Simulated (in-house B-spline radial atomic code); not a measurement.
U⁴⁵⁺ (Z = 92, 47 electrons); electrons: [He] 2s1 2p6 3s2 3p6 3d10 4s2 4p5 4d10 4f3 (4p1/2: 2, 4p3/2: 3, 4f5/2: 1.2857, 4f7/2: 1.7143). Theory: Dirac-Hartree-Fock, average of configuration, Fermi nucleus, basis-set limit (computed with an in-house B-spline radial code).

Wanted: the number of electrons inside radius r (solid) and the radial density 4πr²ρ (dashed).

The count levels off at 47 electrons. Half of them lie within 0.162 bohr, 90 % within 0.388 bohr and 99 % within 0.551 bohr. The radial density has minima at 0.018, 0.071 and 0.22 bohr, where the count stands at 2.0, 9.7 and 28.7; these part the shells that the density resolves.

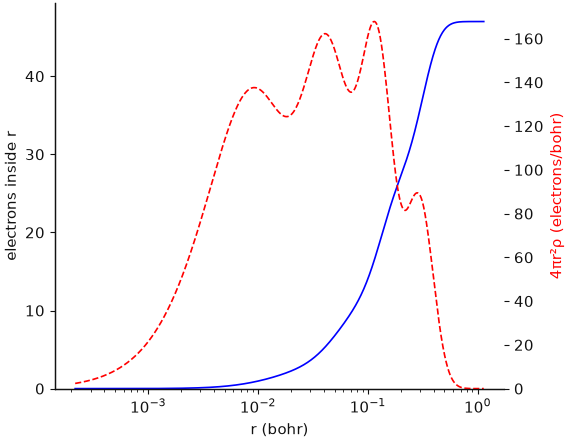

Cost: the calculation behind this took 0.74 s of wall time on one thread (processor not recorded).
